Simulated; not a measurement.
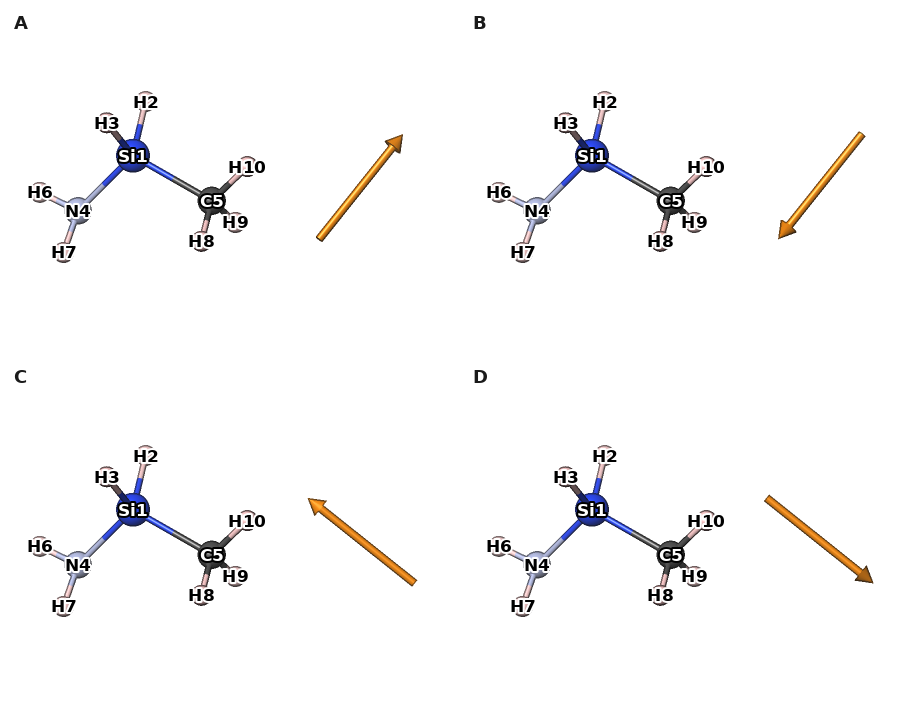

The same molecule four times, each with an arrow. The geometry was computed by an optimisation with PBE0-D4/def2-TZVP. Level of theory: RKS PBE0-D4/def2-TZVP.

**Which arrow points along the dipole moment, from the negative to the positive end?**

B. The dipole moment is 1.04 D; it points from the side of H2, H10 to the side of H7 (the outermost atoms at the two ends).

Run time: the PBE0-D4/def2-TZVP vibrational analysis behind this (10 atoms in its input) needed 58 s on 4 threads of Arm Neoverse V1. The host was shared, so the time is rough. The program was a development build.
